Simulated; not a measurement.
# CaSe (001) on BaMoO3(001): work function and capacitance, part 2 of 5

How does CaSe (001) on BaMoO3(001) act as a gate dielectric or work-function layer?

Plane-wave DFT, PBE-D3(BJ), built-in PAW.

So far, work function, upper face (eV): step 2 (the bare metal) 3.52.

**3. Film on the metal, relaxed, 17 atoms, units 1**

System of this step: 1 unit of CaSe (001) on BaMoO3(001). The cell holds 17 atoms: 3 Ba, 9 O, 3 Mo, 1 Ca and 1 Se. Cell: a = 4.186 Å, b = 4.186 Å, c = 30.694 Å, α = 90.0°, β = 90.0°, γ = 90.0°. Regions: metal, 15 atoms (3 Ba, 9 O and 3 Mo); film, 2 atoms (1 Ca and 1 Se). Vacuum lies along c.

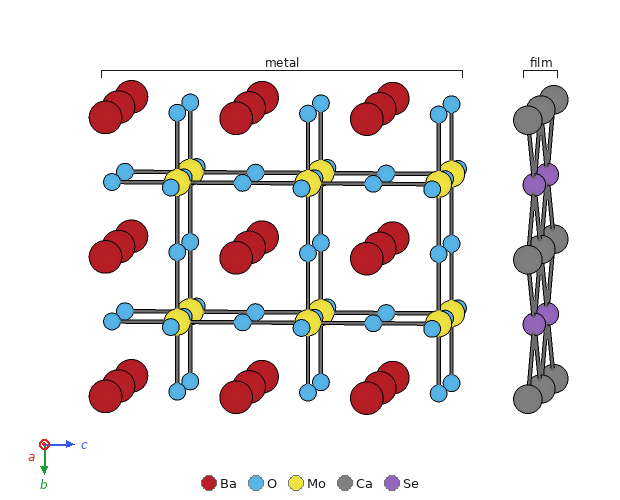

The cell of this step (barium red, oxygen blue, molybdenum yellow, calcium grey, selenium purple). 2×2×1 cells are drawn. Some periodic images of atoms are drawn too.

The structure is relaxed first, because levels and dipoles at a surface follow the positions of the outer atoms.

File input.yaml:

```yaml
crystal:
  lattice:
    - [4.18607214, 0.0, 0.0]
    - [0.0, 4.18607214, 0.0]
    - [0.0, 0.0, 30.6940521746]
  atoms:
    - { symbol: Ba, position: [0.0, 0.0, 0.2932164169] }
    - { symbol: O, position: [0.5, 0.5, 0.2932164169] }
    - { symbol: Mo, position: [0.5, 0.5, 0.3571835472] }
    - { symbol: O, position: [0.0, 0.5, 0.3571835472] }
    - { symbol: O, position: [0.5, 0.0, 0.3571835472] }
    - { symbol: Ba, position: [0.0, 0.0, 0.4211506775] }
    - { symbol: O, position: [0.5, 0.5, 0.4211506775] }
    - { symbol: Mo, position: [0.5, 0.5, 0.4851178078] }
    - { symbol: O, position: [0.0, 0.5, 0.4851178078] }
    - { symbol: O, position: [0.5, 0.0, 0.4851178078] }
    - { symbol: Ba, position: [0.0, 0.0, 0.5490849381] }
    - { symbol: O, position: [0.5, 0.5, 0.5490849381] }
    - { symbol: Mo, position: [0.5, 0.5, 0.6130520684] }
    - { symbol: O, position: [0.0, 0.5, 0.6130520684] }
    - { symbol: O, position: [0.5, 0.0, 0.6130520684] }
    - { symbol: Ca, position: [0.0, 0.0, 0.7067835831] }
    - { symbol: Se, position: [0.5, 0.5, 0.7067835831] }
kpoints:
  mp_grid: { grid: [8, 8, 1] }
hamiltonian:
  xc: pbe
  dispersion: d3bj
scf:
  occupations: { method: fermi_dirac, width: 0.1 }
  convergence: { dr2_threshold: 1.0e-09 }
efield:
  axis: 3
  dipole_correction: true
  ramp_position: 0.97
  ramp_width: 0.06
relax:
  f_tol: 0.01
  max_steps: 90
  constraints: [{ sites: [0, 1, 2, 3, 4, 5, 6] }]
output:
  write_potential: true
  write_density: true
  volumetric_format: npy
```

On the command line:

```console
$ dft run input.yaml --threads 4 --pin off --max-ram 12288MiB --backend cpu --events-out ev --progress --plain --runs-dir out
```

Numbers of over 12 decimals in the logs are rounded to 6 here.

What it wrote:

```text
[...]
Crystal: 17 atoms, lattice volume = 537.858 Å³
Basis set: ecut = 420 eV, 10375 PW (Γ), exchange–correlation on 60×60×432 points (8 copies of the dense FFT grid, shifted against one another)
Bands: 93, of which v1, the nominal top of the filled ones, is band 76 counted from 1 (75 counted from 0)
Symmetry: 8 space group operations
[...]
k-points: 15 of 64
[...]
SCF iter   1: F=—  HF=-45128.130114 eV  |F-HF|=—  |Δ(HF+E_count)|=         —  Δρ=3.17e-3  dr2=1.50e-1  ethr=1.77e-3  p=-0.072 e·Å  D=-2.41e-2 V/Å  ΔV_dip=0.74 eV  dr2_dipole=6.09e-3  V_vac-E_F(+/−)=2.31/1.57 eV  ⟨swp⟩=12.9  Hψ=7542  notcnv=0
[...]
SCF iter  14: F=-45128.124712 eV  HF=-45128.124712 eV  |F-HF|=7.49e-10  |Δ(HF+E_count)|=   5.63e-9  Δρ=2.58e-7  dr2=3.23e-10  ethr=1.00e-12  p=-0.037 e·Å  D=-1.26e-2 V/Å  ΔV_dip=0.39 eV  dr2_dipole=2.97e-11  V_vac-E_F(+/−)=2.11/1.72 eV  ⟨swp⟩=6.3  Hψ=9912  notcnv=0
[...]
SCF 1 converged in 14 iterations: F = -45128.124712 eV  dr2 = 3.23e-10
[...]
relax step   1: F+E_penalty+E_count = -45128.12471153 eV  Δ(F+E_penalty+E_count) = +0.000e0 eV  max|allowed force component| = 1.126e0 eV/Å  Δτ_max = 0.0000 Å  (14 SCF iters, accepted)
[...]
SCF iter  12: F=-45128.381285 eV  HF=-45128.381285 eV  |F-HF|=5.09e-10  |Δ(HF+E_count)|=  3.20e-10  Δρ=2.12e-7  dr2=6.06e-10  ethr=1.00e-12  p=-0.107 e·Å  D=-3.59e-2 V/Å  ΔV_dip=1.10 eV  dr2_dipole=3.44e-11  V_vac-E_F(+/−)=2.82/1.72 eV  ⟨swp⟩=8.3  Hψ=8937  notcnv=0
[...]
SCF 2 converged in 12 iterations: F = -45128.381285 eV  dr2 = 6.06e-10
relax step   2: F+E_penalty+E_count = -45128.38128463 eV  Δ(F+E_penalty+E_count) = -2.566e-1 eV  max|allowed force component| = 9.837e-1 eV/Å  Δτ_max = 0.1950 Å  (12 SCF iters, accepted)
[...]
SCF iter  12: F=-45128.597053 eV  HF=-45128.597053 eV  |F-HF|=2.40e-10  |Δ(HF+E_count)|=   1.59e-9  Δρ=2.43e-7  dr2=5.45e-10  ethr=1.00e-12  p=-0.156 e·Å  D=-5.26e-2 V/Å  ΔV_dip=1.61 eV  dr2_dipole=1.55e-14  V_vac-E_F(+/−)=3.34/1.73 eV  ⟨swp⟩=7.9  Hψ=8045  notcnv=0
[...]
SCF 3 converged in 12 iterations: F = -45128.597053 eV  dr2 = 5.45e-10
relax step   3: F+E_penalty+E_count = -45128.59705300 eV  Δ(F+E_penalty+E_count) = -2.158e-1 eV  max|allowed force component| = 8.862e-1 eV/Å  Δτ_max = 0.1950 Å  (12 SCF iters, accepted)
[...]
relax step   4: F+E_penalty+E_count = -45128.78833024 eV  Δ(F+E_penalty+E_count) = -1.913e-1 eV  max|allowed force component| = 7.452e-1 eV/Å  Δτ_max = 0.1950 Å  (12 SCF iters, accepted)
[...]
relax step   5: F+E_penalty+E_count = -45128.92512921 eV  Δ(F+E_penalty+E_count) = -1.368e-1 eV  max|allowed force component| = 4.897e-1 eV/Å  Δτ_max = 0.1950 Å  (12 SCF iters, accepted)
[...]
relax step   6: F+E_penalty+E_count = -45128.99908604 eV  Δ(F+E_penalty+E_count) = -7.396e-2 eV  max|allowed force component| = 2.141e-1 eV/Å  Δτ_max = 0.1949 Å  (12 SCF iters, accepted)
[...]
relax step   7: F+E_penalty+E_count = -45129.01968392 eV  Δ(F+E_penalty+E_count) = -2.060e-2 eV  max|allowed force component| = 9.349e-2 eV/Å  Δτ_max = 0.1279 Å  (11 SCF iters, accepted)
[...]
relax step   8: F+E_penalty+E_count = -45129.02038374 eV  Δ(F+E_penalty+E_count) = -6.998e-4 eV  max|allowed force component| = 2.090e-2 eV/Å  Δτ_max = 0.0160 Å  (9 SCF iters, accepted)
SCF iter   1: F=—  HF=-45129.019501 eV  |F-HF|=—  |Δ(HF+E_count)|=         —  Δρ=1.40e-4  dr2=5.74e-4  ethr=1.28e-6  p=-0.280 e·Å  D=-9.41e-2 V/Å  ΔV_dip=2.89 eV  dr2_dipole=1.08e-4  V_vac-E_F(+/−)=4.63/1.74 eV  ⟨swp⟩=2.0  Hψ=2374  notcnv=0  defer=20
[...]
SCF iter   8: F=-45129.020430 eV  HF=-45129.020430 eV  |F-HF|=1.09e-10  |Δ(HF+E_count)|=    0.00e0  Δρ=9.06e-8  dr2=8.08e-11  ethr=1.00e-12  p=-0.280 e·Å  D=-9.42e-2 V/Å  ΔV_dip=2.89 eV  dr2_dipole=2.74e-11  V_vac-E_F(+/−)=4.63/1.74 eV  ⟨swp⟩=8.2  Hψ=9213  notcnv=0
[...]
SCF 9 converged in 8 iterations: F = -45129.020430 eV  dr2 = 8.08e-11
relax step   9: F+E_penalty+E_count = -45129.02043026 eV  Δ(F+E_penalty+E_count) = -4.652e-5 eV  max|allowed force component| = 2.596e-3 eV/Å  Δτ_max = 0.0025 Å  (8 SCF iters, accepted)
NSCF: frozen V_eff on 15 k-points
[...]
SCF converged after 8 iterations
Free energy (F): -45129.020430 eV
[...]
Internal energy: -45128.736809 eV  (E = F + TS)
E sigma→0 (E₀):  -45128.878620 eV
Entropy (-TS):   -0.283621 eV (-16.684 meV/atom)
Fermi energy:    4.391498 eV
Dipole field:    D = -0.094159 V/Å  (p = -0.279877 e·Å, saw-weighted, corrected)
Work function:   Φ+ = 4.6316 eV   Φ− = 1.7408 eV
[...]
--- Forces (eV/Å), atoms counted from 1 ---
  atom   1  Ba     0.00000000     0.00000000     0.75059990
  atom   2  O     -0.00000000     0.00000000    -0.34204104
  atom   3  Mo    -0.00000000     0.00000000    -0.33508328
  atom   4  O      0.00000000     0.00000000    -0.22007648
  atom   5  O      0.00000000     0.00000000    -0.22007648
  atom   6  Ba     0.00000000     0.00000000     0.18492648
  atom   7  O     -0.00000000     0.00000000     0.18040193
  atom   8  Mo     0.00000000     0.00000000    -0.00165725
  atom   9  O     -0.00000000     0.00000000     0.00077612
  atom  10  O      0.00000000     0.00000000     0.00077612
  atom  11  Ba    -0.00000000     0.00000000     0.00091829
  atom  12  O     -0.00000000     0.00000000     0.00194290
  atom  13  Mo     0.00000000     0.00000000     0.00259556
  atom  14  O      0.00000000     0.00000000    -0.00156642
  atom  15  O      0.00000000     0.00000000    -0.00156642
  atom  16  Ca     0.00000000     0.00000000    -0.00015779
  atom  17  Se     0.00000000     0.00000000    -0.00059494
  max |Σ_I F_I| component: 1.17e-4 eV/Å
--- Band table (eV; the first three rows and the last of 15) ---
  k-point 0: bands = [... 72 lower, 2.3776, 2.6076, 2.7276, 2.8490, 3.4719, 3.4719, 4.2733, 4.2733, ... 13 higher]
  k-point 1: bands = [... 72 lower, 2.4754, 2.9895, 3.0970, 3.1997, 3.4886, 3.5215, 4.2531, 4.2897, ... 13 higher]
  k-point 2: bands = [... 72 lower, 2.3012, 3.4742, 3.7559, 3.8533, 3.9459, 3.9950, 4.3344, 4.4611, ... 13 higher]
  k-point 14: bands = [... 72 lower, 1.9480, 4.9461, 4.9461, 5.3056, 5.3056, 5.4099, 5.5636, 5.6960, ... 13 higher]
--- Relaxed structure (9 steps of the walk, 9 accepted, 0 SCFs on fresh bases) ---
  F+E_penalty+E_count = -45129.02043026 eV   max|allowed force component| = 2.596e-3 eV/Å
  atoms:
    - { symbol: Ba, position: [0.0, 0.0, 0.2932164169] }
    - { symbol: O, position: [0.5, 0.5, 0.2932164169] }
    - { symbol: Mo, position: [0.5, 0.5, 0.3571835472] }
    - { symbol: O, position: [0.0, 0.5, 0.3571835472] }
    - { symbol: O, position: [0.5, 0.0, 0.3571835472] }
    - { symbol: Ba, position: [0.0, 0.0, 0.4211506775] }
    - { symbol: O, position: [0.5, 0.5, 0.4211506775] }
    - { symbol: Mo, position: [0.5, 0.5, 0.485508] }
    - { symbol: O, position: [0, 0.5, 0.485281] }
    - { symbol: O, position: [0.5, 0.0, 0.485281] }
    - { symbol: Ba, position: [0, 0.0, 0.549290] }
    - { symbol: O, position: [0.5, 0.5, 0.549540] }
    - { symbol: Mo, position: [0.5, 0.5, 0.615025] }
    - { symbol: O, position: [0, 0.5, 0.614929] }
    - { symbol: O, position: [0.5, 0.0, 0.614929] }
    - { symbol: Ca, position: [0, 0.0, 0.670288] }
    - { symbol: Se, position: [0.5, 0.5, 0.698774] }
```

Run time: 4.6 min. Hardware: 4 threads of Arm Neoverse V1, shared host; peak memory 1.8 GiB.

Step by step:

```tsv
step	energy less that of the first step (eV)	largest force component (eV/Å)
1	0.0000	1.1256
2	-0.2566	0.9837
3	-0.4723	0.8862
4	-0.6636	0.7452
5	-0.8004	0.4897
6	-0.8744	0.2141
7	-0.8950	0.0935
8	-0.8957	0.0209
9	-0.8957	0.0026
```

Forces are held to the 8 operations that the run works with; a distortion that breaks them can't arise in this run.

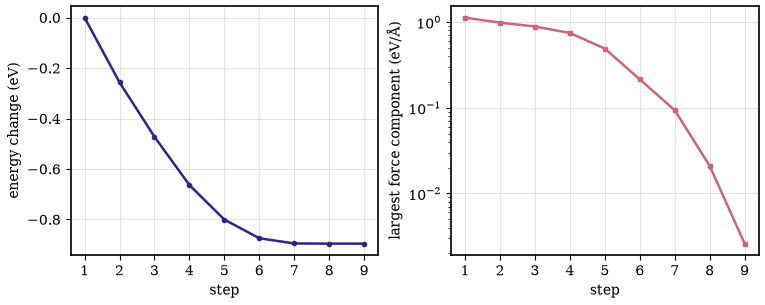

Energy and largest force along the relaxation.

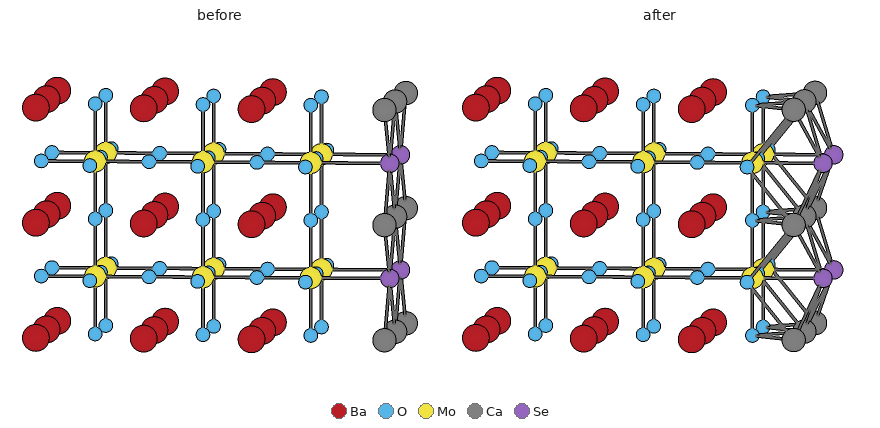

Before and after, at one scale.

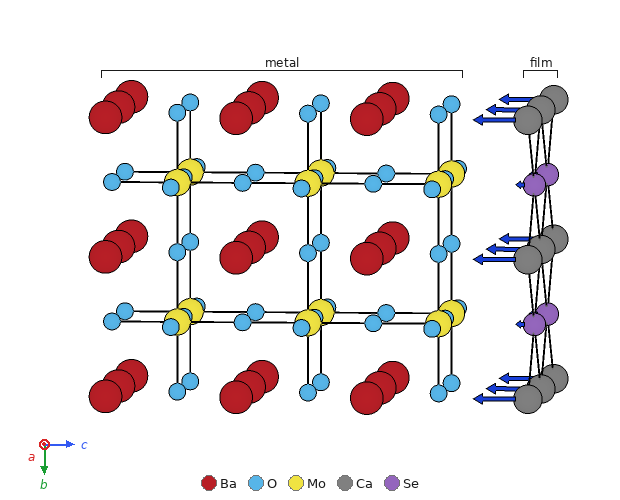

Displacements in the relaxation, exaggerated; the longest in the cell stands for 1.12 Å. 2×2×1 cells are drawn. Some periodic images of atoms are drawn too.

The atoms that moved most (Å):

```tsv
atom	dx	dy	dz	length
Ca16	0.000	0.000	-1.120	1.120
Se17	0.000	0.000	-0.246	0.246
Mo13	0.000	0.000	0.061	0.061
O14	0.000	0.000	0.058	0.058
O15	0.000	0.000	0.058	0.058
O12	0.000	0.000	0.014	0.014
Mo8	0.000	0.000	0.012	0.012
Ba11	0.000	0.000	0.006	0.006
```

Numbers from this step:

- energy at zero smearing: -45128.8786 eV
- work function, upper face: 4.632 eV
- work function, lower face: 1.741 eV
- dipole along the normal: -0.2799 e·Å
- step between the vacuum levels: 2.891 eV

Running mean over 3.927 and then 2.96 Å of the planar mean; the ramp of the sawtooth is left out. Electron's electrostatic potential energy less the Fermi level against z:

```tsv
z (Å)	electron's electrostatic potential energy less the Fermi level (eV)
4	1.63
5	1.42
6	0.534
7	-1.08
8	-3.40
9	-5.77
10	-7.40
11	-8.13
12	-8.11
13	-8.06
14	-8.02
15	-8.00
16	-7.93
17	-7.91
18	-7.75
19	-7.42
20	-6.02
21	-3.75
22	-0.773
23	1.82
24	3.58
25	4.43
26	4.62
27	4.62
```

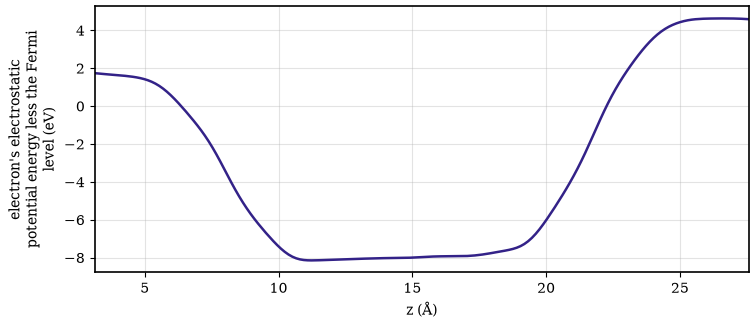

Electron's electrostatic potential energy less the Fermi level, plotted against z.

The relaxation took 9 steps and lowered the energy by 0.90 eV; the largest force on the free atoms ends at 0.0026 eV/Å.

The work function is now 4.63 eV, +1.11 eV from the bare metal.

**4. Single point, 17 atoms, units 1, field 0.1 V/Å**

A sawtooth potential applies the field, turning back in the middle of the vacuum. With the dipole correction the typed value is the field outside the slab. The induced dipole is small, so the SCF threshold is tight.

File input.yaml:

```yaml
crystal:
  lattice:
    - [4.18607214, 0.0, 0.0]
    - [0.0, 4.18607214, 0.0]
    - [0.0, 0.0, 30.6940521746]
  atoms:
    - { symbol: Ba, position: [0.0, 0.0, 0.2932164169] }
    - { symbol: O, position: [0.5, 0.5, 0.2932164169] }
    - { symbol: Mo, position: [0.5, 0.5, 0.3571835472] }
    - { symbol: O, position: [0.0, 0.5, 0.3571835472] }
    - { symbol: O, position: [0.5, 0.0, 0.3571835472] }
    - { symbol: Ba, position: [0.0, 0.0, 0.4211506775] }
    - { symbol: O, position: [0.5, 0.5, 0.4211506775] }
    - { symbol: Mo, position: [0.5, 0.5, 0.4855079784] }
    - { symbol: O, position: [0.0, 0.5, 0.4852806723] }
    - { symbol: O, position: [0.5, 0.0, 0.4852806723] }
    - { symbol: Ba, position: [0.0, 0.0, 0.5492904968] }
    - { symbol: O, position: [0.5, 0.5, 0.549540155] }
    - { symbol: Mo, position: [0.5, 0.5, 0.6150247706] }
    - { symbol: O, position: [0.0, 0.5, 0.6149293245] }
    - { symbol: O, position: [0.5, 0.0, 0.6149293245] }
    - { symbol: Ca, position: [0.0, 0.0, 0.6702882715] }
    - { symbol: Se, position: [0.5, 0.5, 0.6987743274] }
kpoints:
  mp_grid: { grid: [8, 8, 1] }
hamiltonian:
  xc: pbe
  dispersion: d3bj
scf:
  occupations: { method: fermi_dirac, width: 0.1 }
  convergence: { dr2_threshold: 1.0e-10 }
efield:
  axis: 3
  dipole_correction: true
  ramp_position: 0.97
  ramp_width: 0.06
  amplitude: 0.1
output:
  write_potential: true
  write_density: true
  volumetric_format: npy
```

What it wrote:

```text
[...]
Crystal: 17 atoms, lattice volume = 537.858 Å³
Basis set: ecut = 420 eV, 10375 PW (Γ)
Bands: 93, of which v1, the nominal top of the filled ones, is band 76 counted from 1 (75 counted from 0)
Symmetry: 8 space group operations
[...]
k-points: 15 of 64
[...]
SCF iter   1: F=—  HF=-45152.013349 eV  |F-HF|=—  |Δ(HF+E_count)|=         —  Δρ=1.14e-1  dr2=9.16e1  ethr=3.10e-3  p=0.150 e·Å  D=5.06e-2 V/Å  ΔV_dip=-1.55 eV  dr2_dipole=2.85e-1  V_vac-E_F(+/−)=6.27/5.00 eV  ⟨swp⟩=13.5  Hψ=8275  notcnv=0
[...]
SCF iter  46: F=-45129.001391 eV  HF=-45129.001391 eV  |F-HF|=1.53e-10  |Δ(HF+E_count)|=  1.46e-11  Δρ=2.02e-8  dr2=2.10e-11  ethr=1.00e-12  p=-0.099 e·Å  D=-3.34e-2 V/Å  ΔV_dip=1.02 eV  dr2_dipole=1.80e-11  V_vac-E_F(+/−)=5.30/1.46 eV  ⟨swp⟩=20.3  Hψ=7313  notcnv=0
[...]
SCF 1 converged in 46 iterations: F = -45129.001391 eV  dr2 = 2.10e-11
[...]
SCF converged after 46 iterations
Free energy (F): -45129.001391 eV
[...]
Internal energy: -45128.716073 eV  (E = F + TS)
E sigma→0 (E₀):  -45128.858732 eV
Entropy (-TS):   -0.285318 eV (-16.783 meV/atom)
Fermi energy:    4.290914 eV
Dipole field:    D = -0.033388 V/Å  (p = -0.099242 e·Å, saw-weighted, corrected)
Work function:   not extracted (applied field tilts the vacuum); planar V_es + V_field profile in the machine report
[...]
--- Band table (eV; the first three rows and the last of 15) ---
  k-point 0: bands = [... 72 lower, 2.2845, 2.5068, 2.6272, 2.7477, 3.3769, 3.3769, 4.1772, 4.1772, ... 13 higher]
  k-point 1: bands = [... 72 lower, 2.3866, 2.8889, 2.9967, 3.0986, 3.3932, 3.4247, 4.1557, 4.1934, ... 13 higher]
  k-point 2: bands = [... 72 lower, 2.2154, 3.3777, 3.6555, 3.7534, 3.8449, 3.8961, 4.2378, 4.3628, ... 13 higher]
  k-point 14: bands = [... 72 lower, 1.8635, 4.8462, 4.8462, 5.2061, 5.2061, 5.3100, 5.4631, 5.5953, ... 13 higher]
```

The job ended after 2.6 min (4 threads; peak memory 1.8 GiB; 10 min of CPU time).

In the SCF lines HF is the Harris–Foulkes energy and dr2 the Hartree energy of the density residual, in eV; the loop may stop once dr2 is under the threshold and the program's other checks hold. Hψ counts applications of the Hamiltonian.

This step gave:

```yaml
energy_at_zero_smearing: -45128.8587 eV
dipole_along_the_normal: -0.09924 e·Å
```

The dipole is -0.0992 e·Å.

**5. Single point, 17 atoms, units 1, field -0.1 V/Å**

Changes to input.yaml since step 4:

```diff
@@ -36,3 +36,3 @@
   ramp_width: 0.06
-  amplitude: 0.1
+  amplitude: -0.1
 output:
```

What it wrote:

```text
[...]
Crystal: 17 atoms, lattice volume = 537.858 Å³
Basis set: ecut = 420 eV, 10375 PW (Γ)
Bands: 93, of which v1, the nominal top of the filled ones, is band 76 counted from 1 (75 counted from 0)
Symmetry: 8 space group operations
[...]
k-points: 15 of 64
[...]
SCF iter   1: F=—  HF=-45152.053895 eV  |F-HF|=—  |Δ(HF+E_count)|=         —  Δρ=1.14e-1  dr2=9.17e1  ethr=3.10e-3  p=-0.150 e·Å  D=-5.06e-2 V/Å  ΔV_dip=1.55 eV  dr2_dipole=3.81e-1  V_vac-E_F(+/−)=4.92/6.18 eV  ⟨swp⟩=13.3  Hψ=8158  notcnv=0
[...]
SCF iter  32: F=-45129.057265 eV  HF=-45129.057265 eV  |F-HF|=5.09e-11  |Δ(HF+E_count)|=  2.18e-11  Δρ=5.34e-8  dr2=4.26e-11  ethr=1.00e-12  p=-0.458 e·Å  D=-1.54e-1 V/Å  ΔV_dip=4.73 eV  dr2_dipole=5.33e-12  V_vac-E_F(+/−)=3.90/1.99 eV  ⟨swp⟩=21.1  Hψ=8384  notcnv=0
[...]
SCF 1 converged in 32 iterations: F = -45129.057265 eV  dr2 = 4.26e-11
[...]
SCF converged after 32 iterations
Free energy (F): -45129.057265 eV
[...]
Internal energy: -45128.775844 eV  (E = F + TS)
E sigma→0 (E₀):  -45128.916554 eV
Entropy (-TS):   -0.281421 eV (-16.554 meV/atom)
Fermi energy:    4.489194 eV
Dipole field:    D = -0.154130 V/Å  (p = -0.458135 e·Å, saw-weighted, corrected)
Work function:   not extracted (applied field tilts the vacuum); planar V_es + V_field profile in the machine report
[...]
--- Band table (eV; the first three rows and the last of 15) ---
  k-point 0: bands = [... 72 lower, 2.4675, 2.7053, 2.8250, 2.9474, 3.5637, 3.5637, 4.3664, 4.3664, ... 13 higher]
  k-point 1: bands = [... 72 lower, 2.5611, 3.0870, 3.1942, 3.2979, 3.5809, 3.6152, 4.3473, 4.3828, ... 13 higher]
  k-point 2: bands = [... 72 lower, 2.3839, 3.5676, 3.8532, 3.9502, 4.0440, 4.0908, 4.4280, 4.5563, ... 13 higher]
  k-point 14: bands = [... 72 lower, 2.0296, 5.0431, 5.0431, 5.4021, 5.4021, 5.5066, 5.6612, 5.7938, ... 13 higher]
```

Wall time 1.9 min (4 threads); peak memory 1.8 GiB.

Numbers from this step:

| Property | Result |
| --- | --- |
| energy at zero smearing | -45128.9166 eV |
| dipole along the normal | -0.4581 e·Å |

The dipole is -0.458 e·Å.

(Continued in part 3 of 5.)

[Logs are printed without paths, hosts, clocks, repeated set-up lines and the standing remarks that a program may print on its own settings, such as how far it seeks lower states.]

[Hosts, paths, dates, database ids (printed as entryN), source tags and the programs' standing remarks are cut or masked in the printed files.]

[Maps of the electrostatic potential energy from the program leave out the sawtooth potential of an applied field or a dipole correction, so their vacuum need not be flat; planar profiles and work functions include it.]
